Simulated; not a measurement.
# SbSi₆₂: geometry relaxation (part 5 of 5)

The same run, continued: SbSi₆₂ (defect cell, 63 atoms in the cell); DFT PBE-D3(BJ), scalar-relativistic, plane waves, PAW, PAW set soft_1, spin-polarised; cutoff 420 eV, 1×1×1 k-mesh, Gaussian smearing of 0.02 eV, collinear spins. It belongs to a series of runs on one base structure; here: end point B relaxed.

### Trajectory as extended XYZ, continued
```
63
Lattice="10.8600 0.0000 0.0000 0.0000 10.8600 0.0000 0.0000 0.0000 10.8600" Properties=species:S:1:pos:R:3:forces:R:3 step=5 energy=-45915.43590
Si    5.4387    0.0079   -0.0079   -0.0044  -0.0004   0.0004
Si    6.7867    1.3583    1.3631   -0.0077   0.0077  -0.0123
Si    8.1371    2.7063   -0.0079    0.0004   0.0044   0.0004
Si    9.5010    4.0701    1.3560   -0.0001  -0.0131  -0.0001
Si    8.1402    0.0048    2.7189    0.0000   0.0000   0.0127
Si    9.4934    1.3618    4.0828    0.0000  -0.0244  -0.0082
Si    0.0039    0.0048   -0.0048    0.0127   0.0000   0.0000
Si    1.3678    1.3618    1.3484   -0.0082  -0.0244   0.0000
Si    2.7349    2.7239   -0.0275    0.0176   0.0159  -0.0250
Si    4.0667    4.0783    1.3521    0.0039  -0.0039  -0.0029
Si    5.4211    5.4101   -0.0275   -0.0159  -0.0176  -0.0250
Si    6.7832    6.7772    1.3484    0.0244   0.0082   0.0000
Si    8.1402    8.1411   -0.0048    0.0000  -0.0127   0.0000
Si    9.5010    9.5040    1.3560    0.0016  -0.0016   0.0016
Si    2.7135    0.0006    2.7025    0.0041   0.0021  -0.0060
Si    4.0706    1.3544    4.0572    0.0105  -0.0062   0.0016
Si    5.4240    2.7210    2.7074    0.0036  -0.0036  -0.0019
Si    6.7906    4.0744    4.0572    0.0062  -0.0105   0.0016
Si    8.1444    5.4315    2.7025   -0.0021  -0.0041  -0.0060
Si    9.4985    6.7935    4.0665   -0.0013  -0.0067   0.0067
Si    5.4211    0.0275    5.4499   -0.0159   0.0250   0.0176
Si    6.7731    1.3719    6.8349    0.0119  -0.0119  -0.0309
Si    8.1175    2.7239    5.4499   -0.0250   0.0159   0.0176
Si    9.4971    4.0783    6.7817   -0.0029  -0.0039   0.0039
Si    8.1371    0.0079    8.1537    0.0004  -0.0004  -0.0044
Si    9.5081    1.3583    9.5017   -0.0123   0.0077  -0.0077
Si   -0.0125    5.4315   -0.0006   -0.0060  -0.0041  -0.0021
Si    1.3515    6.7935    1.3535    0.0067  -0.0067  -0.0013
Si    2.7135    8.1575   -0.0006    0.0041   0.0060  -0.0021
Si    4.0749    9.5040    1.3560    0.0131   0.0001  -0.0001
Si   -0.0052    2.7226    2.7098    0.0016   0.0052   0.0016
Si    1.3499    4.0863    4.0649   -0.0010  -0.0054  -0.0010
Si    2.7079    5.4371    2.7078   -0.0006   0.0006  -0.0103
Si    4.0587    6.7951    4.0649    0.0054   0.0010  -0.0010
Si    5.4224    8.1502    2.7098   -0.0052  -0.0016   0.0016
Si    6.7832    9.5116    4.0828    0.0244   0.0000  -0.0082
Si   -0.0125    0.0006    5.4285   -0.0060   0.0021   0.0041
Si    1.3422    1.3544    6.7856    0.0016  -0.0062   0.0105
Si    2.6643    2.6651    5.3793   -0.0074   0.0089  -0.0074
Si    5.4799    5.4807    5.3793   -0.0089   0.0074  -0.0074
Si    6.7906    6.8028    6.7856    0.0062  -0.0016   0.0105
Si    8.1444    8.1575    5.4285   -0.0021   0.0060   0.0041
Si    9.5010    9.5040    6.7899   -0.0001   0.0001   0.0131
Si    2.7349    0.0275    8.1361    0.0176   0.0250  -0.0159
Si    4.1199    1.3719    9.4881   -0.0309  -0.0119   0.0119
Sb    4.3395    3.8055    7.0545    0.0133  -0.0133   0.0133
Si    6.7731    4.0251    9.4881    0.0119   0.0309   0.0119
Si    8.1175    5.4101    8.1361   -0.0250  -0.0176  -0.0159
Si    9.4934    6.7772    9.4982    0.0000   0.0082   0.0244
Si   -0.0055    8.1505    2.7095   -0.0045   0.0045  -0.0045
Si    1.3515    9.5065    4.0665    0.0067   0.0013   0.0067
Si   -0.0072    5.4371    5.4229   -0.0103   0.0006  -0.0006
Si    1.3499    6.7951    6.7737   -0.0010   0.0010   0.0054
Si    2.7079    8.1522    5.4229   -0.0006   0.0103  -0.0006
Si    4.0667    9.5079    6.7817    0.0039   0.0029   0.0039
Si   -0.0076    2.7210    8.1390   -0.0019  -0.0036   0.0036
Si    1.3422    4.0744    9.5056    0.0016  -0.0105   0.0062
Si    2.6643    5.4807    8.1949   -0.0074   0.0074  -0.0089
Si    4.0706    6.8028    9.5056    0.0105  -0.0016   0.0062
Si    5.4240    8.1526    8.1390    0.0036   0.0019   0.0036
Si    6.7867    9.4969    9.5017   -0.0077   0.0123  -0.0077
Si   -0.0052    8.1502    8.1374    0.0016  -0.0016  -0.0052
Si    1.3678    9.5116    9.4982   -0.0082   0.0000   0.0244
63
Lattice="10.8600 0.0000 0.0000 0.0000 10.8600 0.0000 0.0000 0.0000 10.8600" Properties=species:S:1:pos:R:3:forces:R:3 step=6 energy=-45915.43708
Si    5.4375    0.0075   -0.0075   -0.0042   0.0031  -0.0031
Si    6.7859    1.3591    1.3614   -0.0041   0.0041  -0.0077
Si    8.1375    2.7075   -0.0075   -0.0031   0.0042  -0.0031
Si    9.5027    4.0674    1.3577    0.0019  -0.0084   0.0019
Si    8.1395    0.0055    2.7180    0.0014  -0.0014   0.0031
Si    9.4926    1.3598    4.0831   -0.0016  -0.0052  -0.0015
Si    0.0030    0.0055   -0.0055    0.0031  -0.0014   0.0014
Si    1.3681    1.3598    1.3476   -0.0015  -0.0052  -0.0016
Si    2.7338    2.7256   -0.0282    0.0096   0.0038  -0.0117
Si    4.0666    4.0784    1.3513    0.0023  -0.0023   0.0006
Si    5.4194    5.4112   -0.0282   -0.0038  -0.0096  -0.0117
Si    6.7852    6.7769    1.3476    0.0052   0.0015  -0.0016
Si    8.1395    8.1420   -0.0055    0.0014  -0.0031   0.0014
Si    9.5007    9.5043    1.3557    0.0014  -0.0014   0.0014
Si    2.7147   -0.0002    2.7015    0.0018  -0.0011  -0.0044
Si    4.0701    1.3550    4.0563    0.0027  -0.0016   0.0009
Si    5.4239    2.7211    2.7063    0.0018  -0.0018  -0.0001
Si    6.7900    4.0749    4.0563    0.0016  -0.0027   0.0009
Si    8.1452    5.4303    2.7015    0.0011  -0.0018  -0.0044
Si    9.4975    6.7936    4.0664   -0.0022  -0.0032   0.0032
Si    5.4194    0.0282    5.4488   -0.0038   0.0117   0.0096
Si    6.7757    1.3693    6.8297    0.0122  -0.0122  -0.0240
Si    8.1168    2.7256    5.4488   -0.0117   0.0038   0.0096
Si    9.4963    4.0784    6.7816    0.0006  -0.0023   0.0023
Si    8.1375    0.0075    8.1525   -0.0031   0.0031  -0.0042
Si    9.5064    1.3591    9.5009   -0.0077   0.0041  -0.0041
Si   -0.0135    5.4303    0.0002   -0.0044  -0.0018   0.0011
Si    1.3514    6.7936    1.3525    0.0032  -0.0032  -0.0022
Si    2.7147    8.1585    0.0002    0.0018   0.0044   0.0011
Si    4.0776    9.5023    1.3577    0.0084  -0.0019   0.0019
Si   -0.0034    2.7203    2.7116    0.0014  -0.0007   0.0014
Si    1.3505    4.0872    4.0655   -0.0008  -0.0039  -0.0008
Si    2.7077    5.4373    2.7064    0.0007  -0.0007  -0.0029
Si    4.0578    6.7945    4.0655    0.0039   0.0008  -0.0008
Si    5.4247    8.1484    2.7116    0.0007  -0.0014   0.0014
Si    6.7852    9.5124    4.0831    0.0052   0.0016  -0.0015
Si   -0.0135   -0.0002    5.4297   -0.0044  -0.0011   0.0018
Si    1.3413    1.3550    6.7851    0.0009  -0.0016   0.0027
Si    2.6651    2.6660    5.3801   -0.0005   0.0110  -0.0005
Si    5.4790    5.4799    5.3801   -0.0110   0.0005  -0.0005
Si    6.7900    6.8037    6.7851    0.0016  -0.0009   0.0027
Si    8.1452    8.1585    5.4297    0.0011   0.0044   0.0018
Si    9.5027    9.5023    6.7926    0.0019  -0.0019   0.0084
Si    2.7338    0.0282    8.1344    0.0096   0.0117  -0.0038
Si    4.1147    1.3693    9.4907   -0.0240  -0.0122   0.0122
Sb    4.3443    3.8007    7.0593    0.0020  -0.0020   0.0020
Si    6.7757    4.0303    9.4907    0.0122   0.0240   0.0122
Si    8.1168    5.4112    8.1344   -0.0117  -0.0096  -0.0038
Si    9.4926    6.7769    9.5002   -0.0016   0.0015   0.0052
Si   -0.0059    8.1509    2.7091   -0.0004   0.0004  -0.0004
Si    1.3514    9.5075    4.0664    0.0032   0.0022   0.0032
Si   -0.0086    5.4373    5.4227   -0.0029  -0.0007   0.0007
Si    1.3505    6.7945    6.7728   -0.0008   0.0008   0.0039
Si    2.7077    8.1536    5.4227    0.0007   0.0029   0.0007
Si    4.0666    9.5087    6.7816    0.0023  -0.0006   0.0023
Si   -0.0087    2.7211    8.1389   -0.0001  -0.0018   0.0018
Si    1.3413    4.0749    9.5050    0.0009  -0.0027   0.0016
Si    2.6651    5.4799    8.1940   -0.0005   0.0005  -0.0110
Si    4.0701    6.8037    9.5050    0.0027  -0.0009   0.0016
Si    5.4239    8.1537    8.1389    0.0018   0.0001   0.0018
Si    6.7859    9.4986    9.5009   -0.0041   0.0077  -0.0041
Si   -0.0034    8.1484    8.1397    0.0014  -0.0014   0.0007
Si    1.3681    9.5124    9.5002   -0.0015   0.0016   0.0052
```

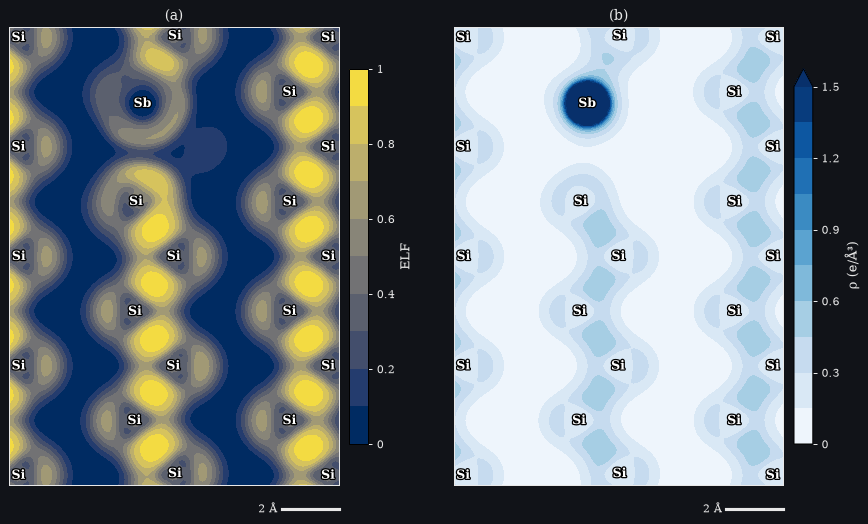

Figure 1. (a) ELF; (b) valence pseudo-density on the (011) plane of the calculation cell. Atoms in the plane: Si and Sb. Si–Si (2.36 Å): the density is about 0.56 e/Å³ at the midpoint, a local maximum along the line; the ELF peaks at about 0.95 between the atoms, as expected for localised, shared-pair bonding. Si–Sb (2.63 Å): ρ is about 0.45 e/Å³ halfway; the ELF is about 0.80 at the midpoint. Away from the nuclei the density in this plane falls to 0.02 e/Å³ at its lowest. The plotted fields are those of the smooth pseudo-waves, so they aren't physical inside the PAW spheres.

### Results in brief

```csv
quantity,value
outcome,converged
electrons treated,263
free energy,−45915.4371 eV
Fermi energy,6.812 eV
net moment of the cell,1.00 μB
integrated absolute moment,1.17 μB
final volume,1280.82 Å³
largest force (length of the vector) at the end,0.030 eV/Å
wall time,70 s (CPU time 4.6 min)
peak memory,1.7 GiB
```

### Notes

The k-point mesh may be coarse for a cell of this size, so the results may not be converged.

Hardware used: 4 threads of Arm Neoverse V2. The host was shared, and the program was a development build.
